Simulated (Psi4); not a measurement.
# Run report: CaF, energy and gradient calculation

CaF, multiplicity 4, SMILES [F][Ca], computed with SVWN5/def2-TZVPP, UKS (Psi4 1.11).

The run did not end well. The geometry is that of the parent species in another charge or spin state. The geometry comes from this level: PBE0-D4/def2-TZVP.

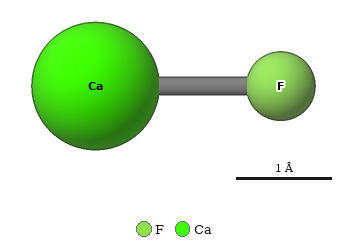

**Figure 1.** The input geometry (ball-and-stick view, seen on its broad side). Sticks mark near contacts.

### Input (calc.inp)
```
memory 2.2 GB

molecule m {
  0 4
  F
  Ca 1 1.94967
  symmetry c1
}

set basis def2-TZVPP
set reference uks
set puream true
set e_convergence 1e-09
set d_convergence 1e-06
set scf_type pk
set dft_radial_points 99
set dft_spherical_points 590
set maxiter 100
set soscf true
set soscf_start_convergence 0.001

gradient("scf", dft_functional={"name": "SVWN5", "x_functionals": {"LDA_X": {}}, "c_functionals": {"LDA_C_VWN": {}}})
```

Hardware: 1 thread of Intel Xeon @ 2.50GHz (Skylake/Cascade Lake), 189 GiB of memory available, shared host.

Command:
```bash
psi4 -i calc.inp -o calc.out -n 1
```

### The program's output
```
Psi4 1.11 release

gradient() will perform analytic gradient computation.

   => Loading Basis Set <=

    Name: DEF2-TZVPP
    Role: ORBITAL
    Keyword: BASIS

         ---------------------------------------------------------
                                   SCF
                              UKS Reference
                        1 Threads,   2098 MiB Core
         ---------------------------------------------------------

  ==> Geometry <==

    Molecular point group: c1
    Full point group: C_inf_v

    Geometry (in Angstrom), charge = 0, multiplicity = 4:

       Center              X                  Y                   Z               Mass
    ------------   -----------------  -----------------  -----------------  -----------------
         F            0.000000000000     0.000000000000    -1.321447608123    18.998403162730
         CA           0.000000000000     0.000000000000     0.628222391877    39.962590863000

  Running in c1 symmetry.

  Rotational constants: A = ************  B =      0.34440  C =      0.34440 [cm^-1]
  Rotational constants: A = ************  B =  10324.97578  C =  10324.97578 [MHz]
  Nuclear repulsion =   48.855394974841914

  Charge       = 0
  Multiplicity = 4
  Electrons    = 29
  Nalpha       = 16
  Nbeta        = 13

  ==> Algorithm <==

  SCF Algorithm Type is PK.
  DIIS enabled.
  MOM disabled.
  Fractional occupation disabled.
  Guess Type is SAD.
  Energy threshold   = 1.00e-09
  Density threshold  = 1.00e-06
  Integral threshold = 1.00e-12

  ==> Primary Basis <==

  Basis Set: DEF2-TZVPP
    Blend: DEF2-TZVPP
    Number of shells: 25
    Number of basis functions: 67
    Number of Cartesian functions: 75
    Spherical Harmonics?: true
    Max angular momentum: 3

  ==> DFT Potential <==

   => LibXC <=

    Version 7.1.2

   => Composite Functional: SVWN5 <=

    Slater exchange
    Vosko, Wilk & Nusair (VWN5)

    Deriv               =              1
    GGA                 =          FALSE
    Meta                =          FALSE

    Exchange Hybrid     =          FALSE
    MP2 Hybrid          =          FALSE

   => Exchange Functionals <=

    1.0000         XC_LDA_X

   => Correlation Functionals <=

    1.0000     XC_LDA_C_VWN

   => LibXC Density Thresholds  <==

    XC_LDA_C_VWN:  1.00E-15
    XC_LDA_X:  1.00E-15

   => Molecular Quadrature <=

    Radial Scheme          =       TREUTLER
    Pruning Scheme         =           NONE
    Nuclear Scheme         =       TREUTLER

    Blocking Scheme        =         OCTREE
    BS radius alpha        =              1
    Pruning alpha          =              1
    Radial Points          =             99
    Spherical Points       =            590
    Total Points           =         111346
    Total Blocks           =            933
    Max Points             =            256
    Max Functions          =             66
    Weights Tolerance      =       1.00E-15

  ==> Integral Setup <==

  Using in-core PK algorithm.
   Calculation information:
      Number of atoms:                   2
      Number of AO shells:              25
      Number of primitives:             53
      Number of atomic orbitals:        75
      Number of basis functions:        67

      Integral cutoff                 1.00e-12
      Number of threads:                 1

  Performing in-core PK
  Using 5191562 doubles for integral storage.
  We computed 50433 shell quartets total.
  Whereas there are 52975 unique shell quartets.

  ==> DiskJK: Disk-Based J/K Matrices <==

    J tasked:                  Yes
    K tasked:                   No
    wK tasked:                  No
    Memory [MiB]:             1529
    Schwarz Cutoff:          1E-12

  Cached 100.0% of DFT collocation blocks in 0.043 [GiB].

  Minimum eigenvalue in the overlap matrix is 1.2215548216E-02.
  Reciprocal condition number of the overlap matrix is 3.2320299367E-03.
    Using symmetric orthogonalization.

  ==> Pre-Iterations <==

  SCF Guess: Superposition of Atomic Densities via on-the-fly atomic UHF (no occupation information).

   -------------------------
    Irrep   Nso     Nmo
   -------------------------
     A         67      67
   -------------------------
    Total      67      67
   -------------------------

  ==> Iterations <==

                        Total Energy        Delta E     RMS |[F,P]|

   @UKS iter SAD:  -774.56057207925357   -7.74561e+02   0.00000e+00
   @UKS iter   1:  -774.61983770871961   -5.92656e-02   6.38075e-03 ADIIS/DIIS
   @UKS iter   2:  -774.51273602450101    1.07102e-01   9.85177e-03 ADIIS/DIIS
   @UKS iter   3:  -774.71637167954907   -2.03636e-01   2.23469e-03 ADIIS/DIIS
   @UKS iter   4:  -774.70539177233911    1.09799e-02   2.24903e-03 ADIIS/DIIS
   @UKS iter   5:  -774.72177982827179   -1.63881e-02   1.36486e-03 ADIIS/DIIS
   @UKS iter   6:  -774.71107802755478    1.07018e-02   1.79719e-03 ADIIS/DIIS
   @UKS iter   7:  -774.72480965038244   -1.37316e-02   9.89766e-04 ADIIS/DIIS
   @UKS iter   8:  -774.70460469791703    2.02050e-02   2.25782e-03 SOKS, nmicro=5
   @UKS iter   9:  -774.72142861092163   -1.68239e-02   3.71173e-04 ADIIS/DIIS
[... 81 lines of further cycles ...]
   @UKS iter  91:  -774.71771864887864    9.69188e-03   2.04082e-03 SOKS, nmicro=5
   @UKS iter  92:  -774.71796022646049   -2.41578e-04   1.82579e-03 ADIIS/DIIS
   @UKS iter  93:  -774.72491348203710   -6.95326e-03   9.55582e-04 ADIIS/DIIS
   @UKS iter  94:  -774.72537068153179   -4.57199e-04   8.95031e-04 SOKS, nmicro=5
   @UKS iter  95:  -774.71964816653576    5.72251e-03   1.75088e-03 SOKS, nmicro=5
   @UKS iter  96:  -774.72944697398896   -9.79881e-03   3.11217e-04 ADIIS/DIIS
   @UKS iter  97:  -774.71200211084033    1.74449e-02   1.74747e-03 SOKS, nmicro=5
   @UKS iter  98:  -774.71676201520108   -4.75990e-03   7.77282e-04 ADIIS/DIIS
   @UKS iter  99:  -774.71889329274370   -2.13128e-03   1.30384e-03 SOKS, nmicro=5
   @UKS iter 100:  -774.72149383372414   -2.60054e-03   7.06607e-04 ADIIS/DIIS

PsiException: Could not converge SCF iterations in 100 iterations.

  Failed to converge.

psi4.driver.p4util.exceptions.SCFConvergenceError: Could not converge SCF iterations in 100 iterations.

Printing out the relevant lines from the Psithon --> Python processed input file:
    core.set_global_option("DFT_RADIAL_POINTS", 99)
    core.set_global_option("DFT_SPHERICAL_POINTS", 590)
    core.set_global_option("MAXITER", 100)
    core.set_global_option("SOSCF", "true")
    core.set_global_option("SOSCF_START_CONVERGENCE", 0.001)
--> gradient("scf", dft_functional={"name": "SVWN5", "x_functionals": {"LDA_X": {}}, "c_functionals": {"LDA_C_VWN": {}}})

!-------------------------------------------------------!
!                                                       !
!  Could not converge SCF iterations in 100 iterations. !
!                                                       !
!-------------------------------------------------------!

    Psi4 run time: 0:03:15.14
```

### What the run reported

```csv
quantity,value
outcome,not converged
wall time,3.3 min
peak memory,0.32 GiB
```

### What went wrong

The run did not converge: “Could not converge SCF iterations in 100 iterations.” Its last values are not results.
